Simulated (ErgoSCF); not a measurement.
# PBE/6-311G run of CH3NaO (SMILES C[O][Na])

Aim: the energy change on altering one bond length of CH3NaO at PBE/6-311G, from 2 runs. 

The results are computed with ErgoSCF 3.8.

9 further runs of the same task are left out: 5 that didn't finish, 4 set aside as unsound or not needed.

**1. The system as given**

CH3NaO: 6 atoms, total charge 0, spin state singlet. As SMILES, `C[O][Na]`. Geometry: a GFN2-xTB relaxation, a rough one for these elements and not checked as a minimum.

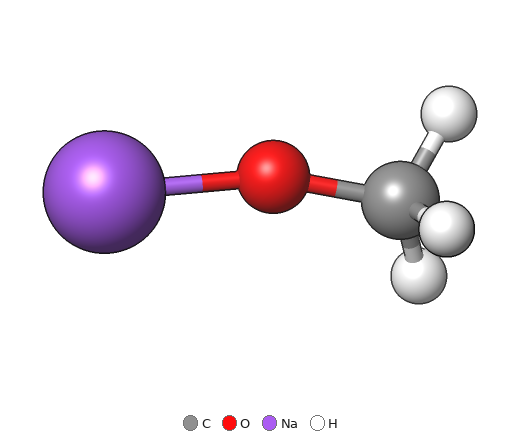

Viewed from a chosen angle; carbon grey, oxygen red, sodium purple, hydrogen white.

**2. The energy at PBE/6-311G**

Input file job.ego:

```
set_nthreads(1)
molecule_inline Angstrom
C        0.513210      -0.185050       0.073120
O       -0.682490       0.442230      -0.162750
Na      -2.446800       0.829870      -0.328980
H        0.623850      -1.112320      -0.513920
H        1.348400       0.479110      -0.202810
H        0.643830      -0.453830       1.135340
EOF
spin_polarization = 0
scf.convergence_threshold = 1e-06
XC.type = "Turbo"
basis = "6-311G"
tmpdir = "."
scf.output_mulliken_pop = 1
scf.max_number_of_iterations = 150
scf.use_diagonalization = 1
run "PBE"
```

Started as:

```
$ ergo < job.ego
```

Standard output:

```text
INMA ERGO version 3.8
INMA C (charge=6.0) 0.969826 -0.349694 0.138177
INMA O (charge=8.0) -1.289719 0.835694 -0.307553
INMA Na (charge=11.0) -4.623782 1.568227 -0.621682
INMA H (charge=1.0) 1.178906 -2.101980 -0.971168
INMA H (charge=1.0) 2.548107 0.905387 -0.383255
INMA H (charge=1.0) 1.216662 -0.857614 2.145482
INMA  spin_polarization := 0
INMA  convergence_threshold := 1e-06
INMA  type := Turbo
INMA  basis := 6-311G
INMA Basis really set to 6-311G
INMA  output_mulliken_pop := 1
INMA  max_number_of_iterations := 150
INMA  use_diagonalization := 1
INMA running PBE
INDF      This is a DFT calculation of type: PBE
INDF Weighted mixed functional:
INDF                      Pbex:    1.00000
INDF                      PBEC:    1.00000
INMA Running PBE
INSC SCF_general constructor, number of basis functions: 56
INSC Min internuclear distance:      2.08281 a.u.  =      1.10217 Angstrom
INSC Max internuclear distance:      7.20640 a.u.  =      3.81346 Angstrom
INSC Euclidean norm of overlap matrix =          5.94842373867  (acc 1.49e-08)
INSC Euclidean norm of invCholFactor after truncation =          9.40556757607
INSC Beginning of SCF cycle 1
INDF Grid for charge 6: 34 radial points, 6428 total, r=18.121271
INDF Grid for charge 8: 34 radial points, 5768 total, r=14.826495
INDF Grid for charge 11: 39 radial points, 8886 total, r=23.904929
INDF Grid for charge 1: 29 radial points, 2902 total, r=12.621360
INDF Generating Turbo grid Radint = 5e-09 AngInt: [ 6 29 ]
INDF Grid pruned from 29788 to 28667 grid points.
INDF Electrons:  28.0005854   2e-05: xc energy -18.439259 (serial)
INSC nuclearEnergy, energy_2el, energy = 75.714822, 121.751713, -163.853662
INSC Energy   1 =       -163.85366188145
INSC maxabs FDS-SDF is     9.59
INDE E_HOMO =         -1.47446929231
INDE E_LUMO =         -1.47389897345
INSC Beginning of SCF cycle 2
INDF Electrons:  27.9999731  -1e-06: xc energy -36.147020 (serial)
INSC nuclearEnergy, energy_2el, energy = 75.714822, 251.918377, -243.273219
INSC Energy   2 =       -243.27321886036
INSC maxabs FDS-SDF is     4.05
INSC using DIIS to get combined Fock matrix, number of iters used for DIIS:  2
INDE E_HOMO =         -0.30860554007
INDE E_LUMO =         -0.25696974117
INSC Beginning of SCF cycle 3
INDF Electrons:  27.9996747  -1e-05: xc energy -25.963030 (serial)
INSC nuclearEnergy, energy_2el, energy = 75.714822, 158.948789, -194.204056
INSC Energy   3 =       -194.20405554592  ( diff     49.069163314440971 )
INSC maxabs FDS-SDF is     1.87
INSC restarting DIIS because energy did not improve.
INSC mixing best Fock matrix so far with next one, stepLength =   0.400000
INDE E_HOMO =         -0.62087674218
INDE E_LUMO =         -0.45149097815
INSC Beginning of SCF cycle 4
INDF Electrons:  28.0000042   2e-07: xc energy -32.059486 (serial)
INSC nuclearEnergy, energy_2el, energy = 75.714822, 203.847662, -273.567942
INSC Energy   4 =       -273.56794200922  ( diff    -30.294723148862886 )
INSC maxabs FDS-SDF is     1.43
INSC mixing best Fock matrix so far with next one, stepLength =   0.400000
INSC increased steplength by factor 1.1, stepLength =   0.440000
INDE E_HOMO =         -0.31039519494
INDE E_LUMO =         -0.08785758621
INSC Beginning of SCF cycle 5
INDF Electrons:  27.9999957  -2e-07: xc energy -30.109815 (serial)
INSC nuclearEnergy, energy_2el, energy = 75.714822, 188.472635, -277.019046
INSC Energy   5 =       -277.01904617817  ( diff     -3.451104168949428 )
INSC maxabs FDS-SDF is    0.513
INSC mixing best Fock matrix so far with next one, stepLength =   0.440000
INSC increased steplength by factor 1.1, stepLength =   0.484000
INDE E_HOMO =         -0.17606984568
INDE E_LUMO =         -0.06108961473
INSC Beginning of SCF cycle 6
INDF Electrons:  28.0000002   5e-09: xc energy -29.559621 (serial)
INSC nuclearEnergy, energy_2el, energy = 75.714822, 184.514017, -277.143481
INSC Energy   6 =       -277.14348134044  ( diff     -0.124435162264376 )
INSC maxabs FDS-SDF is    0.241
INSC mixing best Fock matrix so far with next one, stepLength =   0.484000
INSC increased steplength by factor 1.1, stepLength =   0.532400
INDE E_HOMO =         -0.15510640518
INDE E_LUMO =         -0.06313891529
INSC Beginning of SCF cycle 7
INDF Electrons:  27.9999976  -9e-08: xc energy -29.523250 (serial)
INSC nuclearEnergy, energy_2el, energy = 75.714822, 184.581103, -277.155588
INSC Energy   7 =       -277.15558816219  ( diff     -0.012106821746954 )
INSC maxabs FDS-SDF is    0.111
INSC mixing best Fock matrix so far with next one, stepLength =   0.532400
INSC increased steplength by factor 1.1, stepLength =   0.585640
INDE E_HOMO =         -0.11934037060
INDE E_LUMO =         -0.06479178715
INSC Beginning of SCF cycle 8
INDF Electrons:  27.9999987  -5e-08: xc energy -29.418954 (serial)
INSC nuclearEnergy, energy_2el, energy = 75.714822, 183.735543, -277.157238
INSC Energy   8 =       -277.15723752187  ( diff     -0.001649359685700 )
INSC maxabs FDS-SDF is   0.0496
INSC using DIIS to get combined Fock matrix, number of iters used for DIIS:  1
INDE E_HOMO =         -0.14065692167
INDE E_LUMO =         -0.07131019847
INSC Beginning of SCF cycle 9
INDF Electrons:  27.9999958  -2e-07: xc energy -29.551794 (serial)
INSC nuclearEnergy, energy_2el, energy = 75.714822, 185.059357, -277.148168
INSC Energy   9 =       -277.14816836007  ( diff      0.009069161799516 )
INSC maxabs FDS-SDF is    0.108
INSC restarting DIIS because energy did not improve.
INSC mixing best Fock matrix so far with next one, stepLength =   0.585640
INDE E_HOMO =         -0.13186775380
INDE E_LUMO =         -0.06859859323
INSC Beginning of SCF cycle 10
INDF Electrons:  27.9999970  -1e-07: xc energy -29.498551 (serial)
INSC nuclearEnergy, energy_2el, energy = 75.714822, 184.530915, -277.156764
INSC Energy  10 =       -277.15676373233  ( diff      0.000473789544401 )
INSC maxabs FDS-SDF is   0.0466
INSC restarting DIIS because energy did not improve.
INSC changing stepLength from   0.585640 to   0.292820
INSC mixing best Fock matrix so far with next one, stepLength =   0.292820
INDE E_HOMO =         -0.12560672834
INDE E_LUMO =         -0.06669193449
INSC Beginning of SCF cycle 11
INDF Electrons:  27.9999979  -8e-08: xc energy -29.459436 (serial)
INSC nuclearEnergy, energy_2el, energy = 75.714822, 184.140894, -277.158834
INSC Energy  11 =       -277.15883354245  ( diff     -0.001596020578177 )
INSC maxabs FDS-SDF is   0.0345
INSC mixing best Fock matrix so far with next one, stepLength =   0.292820
INSC increased steplength by factor 1.1, stepLength =   0.322102
INDE E_HOMO =         -0.12200691165
INDE E_LUMO =         -0.06750414233
INSC Beginning of SCF cycle 12
INDF Electrons:  27.9999979  -8e-08: xc energy -29.449793 (serial)
INSC nuclearEnergy, energy_2el, energy = 75.714822, 184.064284, -277.158963
INSC Energy  12 =       -277.15896253271  ( diff     -0.000128990259157 )
INSC maxabs FDS-SDF is   0.0241
INSC mixing best Fock matrix so far with next one, stepLength =   0.322102
INSC increased steplength by factor 1.1, stepLength =   0.354312
INDE E_HOMO =         -0.12075422431
INDE E_LUMO =         -0.06829083927
INSC Beginning of SCF cycle 13
INDF Electrons:  27.9999978  -8e-08: xc energy -29.448585 (serial)
INSC nuclearEnergy, energy_2el, energy = 75.714822, 184.063419, -277.159014
INSC Energy  13 =       -277.15901368980  ( diff     -0.000051157091661 )
INSC maxabs FDS-SDF is   0.0162
INSC mixing best Fock matrix so far with next one, stepLength =   0.354312
INSC increased steplength by factor 1.1, stepLength =   0.389743
INDE E_HOMO =         -0.11978075934
INDE E_LUMO =         -0.06891148975
INSC Beginning of SCF cycle 14
INDF Electrons:  27.9999977  -8e-08: xc energy -29.446800 (serial)
INSC nuclearEnergy, energy_2el, energy = 75.714822, 184.053766, -277.159037
INSC Energy  14 =       -277.15903724521  ( diff     -0.000023555408291 )
INSC maxabs FDS-SDF is   0.0103
INSC mixing best Fock matrix so far with next one, stepLength =   0.389743
INSC increased steplength by factor 1.1, stepLength =   0.428718
INDE E_HOMO =         -0.11929054462
INDE E_LUMO =         -0.06939788735
INSC Beginning of SCF cycle 15
INDF Electrons:  27.9999977  -8e-08: xc energy -29.445971 (serial)
INSC nuclearEnergy, energy_2el, energy = 75.714822, 184.050610, -277.159047
INSC Energy  15 =       -277.15904705314  ( diff     -0.000009807929018 )
INSC maxabs FDS-SDF is  0.00616
INSC using DIIS to get combined Fock matrix, number of iters used for DIIS:  1
INDE E_HOMO =         -0.11864533663
INDE E_LUMO =         -0.07022964277
INSC Beginning of SCF cycle 16
INDF Electrons:  27.9999977  -8e-08: xc energy -29.444355 (serial)
INSC nuclearEnergy, energy_2el, energy = 75.714822, 184.041932, -277.159052
INSC Energy  16 =       -277.15905218518  ( diff     -0.000005132041395 )
INSC maxabs FDS-SDF is 0.000193
INSC using DIIS to get combined Fock matrix, number of iters used for DIIS:  2
INDE E_HOMO =         -0.11905723694
INDE E_LUMO =         -0.07034882554
INSC Beginning of SCF cycle 17
INDF Electrons:  27.9999977  -8e-08: xc energy -29.445194 (serial)
INSC nuclearEnergy, energy_2el, energy = 75.714822, 184.049085, -277.159052
INSC Energy  17 =       -277.15905203389  ( diff      0.000000151284951 )
INSC maxabs FDS-SDF is 0.000448
INSC restarting DIIS because energy did not improve.
INSC mixing best Fock matrix so far with next one, stepLength =   0.428718
INDE E_HOMO =         -0.11882909775
INDE E_LUMO =         -0.07028279971
INSC Beginning of SCF cycle 18
INDF Electrons:  27.9999977  -8e-08: xc energy -29.444730 (serial)
INSC nuclearEnergy, energy_2el, energy = 75.714822, 184.045127, -277.159052
INSC Energy  18 =       -277.15905224119  ( diff     -0.000000056009469 )
INSC maxabs FDS-SDF is 0.000182
INSC mixing best Fock matrix so far with next one, stepLength =   0.428718
INSC increased steplength by factor 1.1, stepLength =   0.471590
INDE E_HOMO =         -0.11884352360
INDE E_LUMO =         -0.07030797707
INSC Beginning of SCF cycle 19
INDF Electrons:  27.9999977  -8e-08: xc energy -29.444528 (serial)
INSC nuclearEnergy, energy_2el, energy = 75.714822, 184.043037, -277.159052
INSC Energy  19 =       -277.15905225748  ( diff     -0.000000016292461 )
INSC maxabs FDS-SDF is 6.26e-05
INSC mixing best Fock matrix so far with next one, stepLength =   0.471590
INSC increased steplength by factor 1.1, stepLength =   0.518748
INDE E_HOMO =         -0.11891642190
INDE E_LUMO =         -0.07032874826
INSC Beginning of SCF cycle 20
INDF Electrons:  27.9999977  -8e-08: xc energy -29.444729 (serial)
INSC nuclearEnergy, energy_2el, energy = 75.714822, 184.044860, -277.159052
INSC Energy  20 =       -277.15905226120  ( diff     -0.000000003716423 )
INSC maxabs FDS-SDF is 9.34e-05
INSC mixing best Fock matrix so far with next one, stepLength =   0.518748
INSC increased steplength by factor 1.1, stepLength =   0.570623
INDE E_HOMO =         -0.11889672175
INDE E_LUMO =         -0.07033662438
INSC Beginning of SCF cycle 21
INDF Electrons:  27.9999977  -8e-08: xc energy -29.444550 (serial)
INSC nuclearEnergy, energy_2el, energy = 75.714822, 184.043108, -277.159052
INSC Energy  21 =       -277.15905226022  ( diff      0.000000000977366 )
INSC maxabs FDS-SDF is 8.53e-05
INSC restarting DIIS because energy did not improve.
INSC changing stepLength from   0.570623 to   0.285312
INSC mixing best Fock matrix so far with next one, stepLength =   0.285312
INDE E_HOMO =         -0.11890558669
INDE E_LUMO =         -0.07033308009
INSC Beginning of SCF cycle 22
INDF Electrons:  27.9999977  -8e-08: xc energy -29.444631 (serial)
INSC nuclearEnergy, energy_2el, energy = 75.714822, 184.043896, -277.159052
INSC Energy  22 =       -277.15905226818  ( diff     -0.000000006983100 )
INSC maxabs FDS-SDF is 2.18e-05
INSC mixing best Fock matrix so far with next one, stepLength =   0.285312
INSC increased steplength by factor 1.1, stepLength =   0.313843
INDE E_HOMO =         -0.11891582672
INDE E_LUMO =         -0.07033746774
INSC Beginning of SCF cycle 23
INDF Electrons:  27.9999977  -8e-08: xc energy -29.444649 (serial)
INSC nuclearEnergy, energy_2el, energy = 75.714822, 184.044058, -277.159052
INSC Energy  23 =       -277.15905226849  ( diff     -0.000000000310706 )
INSC maxabs FDS-SDF is 1.47e-05
INSC mixing best Fock matrix so far with next one, stepLength =   0.313843
INSC increased steplength by factor 1.1, stepLength =   0.345227
INDE E_HOMO =         -0.11892056510
INDE E_LUMO =         -0.07034069816
INSC Beginning of SCF cycle 24
INDF Electrons:  27.9999977  -8e-08: xc energy -29.444649 (serial)
INSC nuclearEnergy, energy_2el, energy = 75.714822, 184.044038, -277.159052
INSC Energy  24 =       -277.15905226857  ( diff     -0.000000000077364 )
INSC maxabs FDS-SDF is 1.01e-05
INSC mixing best Fock matrix so far with next one, stepLength =   0.345227
INSC increased steplength by factor 1.1, stepLength =   0.379750
INDE E_HOMO =         -0.11892460100
INDE E_LUMO =         -0.07034318152
INSC Beginning of SCF cycle 25
INDF Electrons:  27.9999977  -8e-08: xc energy -29.444651 (serial)
INSC nuclearEnergy, energy_2el, energy = 75.714822, 184.044050, -277.159052
INSC Energy  25 =       -277.15905226860  ( diff     -0.000000000034447 )
INSC maxabs FDS-SDF is 6.48e-06
INSC mixing best Fock matrix so far with next one, stepLength =   0.379750
INSC increased steplength by factor 1.1, stepLength =   0.417725
INDE E_HOMO =         -0.11892721641
INDE E_LUMO =         -0.07034496015
INSC Beginning of SCF cycle 26
INDF Electrons:  27.9999977  -8e-08: xc energy -29.444652 (serial)
INSC nuclearEnergy, energy_2el, energy = 75.714822, 184.044049, -277.159052
INSC Energy  26 =       -277.15905226862  ( diff     -0.000000000013813 )
INSC maxabs FDS-SDF is 3.95e-06
INSC using DIIS to get combined Fock matrix, number of iters used for DIIS:  1
INDE E_HOMO =         -0.11893156125
INDE E_LUMO =         -0.07034789165
INSC Beginning of SCF cycle 27
INDF Electrons:  27.9999977  -8e-08: xc energy -29.444654 (serial)
INSC nuclearEnergy, energy_2el, energy = 75.714822, 184.044058, -277.159052
INSC Energy  27 =       -277.15905226862  ( diff     -0.000000000008185 )
INSC maxabs FDS-SDF is 2.63e-07
RESC CONVERGED after  27 iterations.
RESC FINAL ENERGY:       -277.15905226862
TISC Main SCF loop took     19.45 usr cpu s       0.14 sys cpu s      19.88 wall s
INSC SCF: dipole_moment_x [atomic units] =      -2.28273371
INSC SCF: dipole_moment_y [atomic units] =       0.52950386
INSC SCF: dipole_moment_z [atomic units] =      -0.22604921
INSC Sum of Mulliken charges (electrons):      28.0000000
INSC Mulliken charge of atom 0 =      -0.2629039
INSC Mulliken charge of atom 1 =      -0.7816872
INSC Mulliken charge of atom 2 =       0.6809331
INSC Mulliken charge of atom 3 =       0.1181890
INSC Mulliken charge of atom 4 =       0.1269100
INSC Mulliken charge of atom 5 =       0.1185590
INSC Sum of Mulliken atomic charges:      -0.0000000
```

Run time: 21 s. Hardware: 1 thread of Intel Xeon at 2.50GHz (Skylake/Cascade Lake), shared host; peak memory 0.29 GiB.

[end of part 1 of 2]
